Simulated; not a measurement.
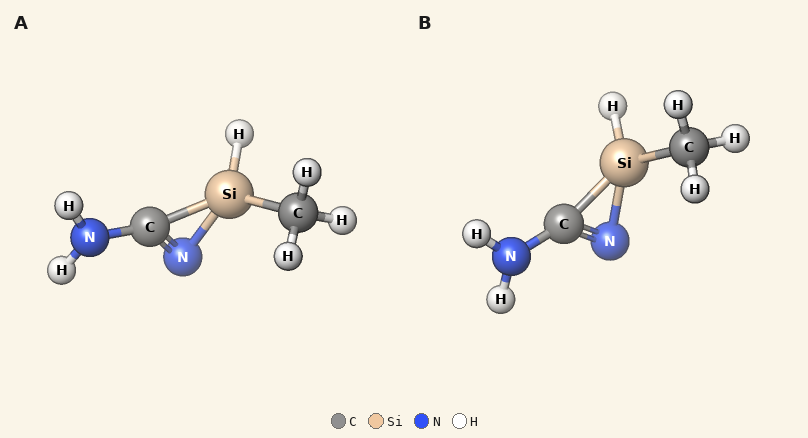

Distant atoms are faded towards the background colour. Computed geometry: PBE0-D4/def2-TZVP optimisation. No frequency run is at hand to confirm it as a minimum.

How are A and B related: the same structure turned, mirror images, conformers, diastereomers or constitutional isomers?

They are the same structure, C2H6N2Si (C[Si@H]1N=C1N), seen from two directions: a rotation takes one into the other. The geometry is chiral (C1), so its mirror image would differ.

Time and hardware: the PBE0-D4/def2-TZVP relaxation behind this (11 atoms in its input) took 23 s of wall time on 4 threads of Arm Neoverse V1. The host was shared, so the time is rough. The program was a development build.
